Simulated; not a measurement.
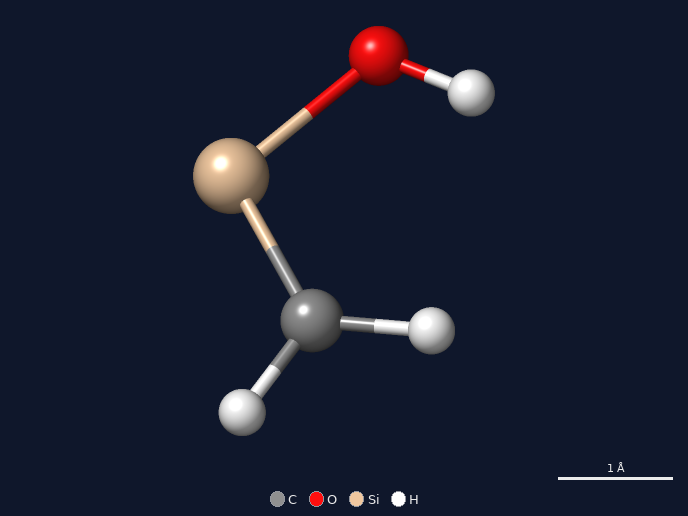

Every bond is drawn as one stick, whatever its order.

Charge −1, singlet. The computed structure is the end point of a PBE0-D4/def2-TZVPD optimisation. No frequency run is at hand to confirm it as a minimum.

> Give the formula.

CH3OSi(-), 6 atoms: 1 carbon, 3 hydrogen, 1 oxygen and 1 silicon.

> What is the point group of this geometry?

Cs.

> How many bonds of each kind are drawn?

2 C–H, 1 O–Si, 1 O–H, 1 C–Si. Sticks follow a distance rule.

Run time: the PBE0-D4/def2-TZVPD run behind this (6 atoms in its input) needed 16 s on 2 threads of Arm Neoverse V2. The host was shared with other jobs. The program was a development build.
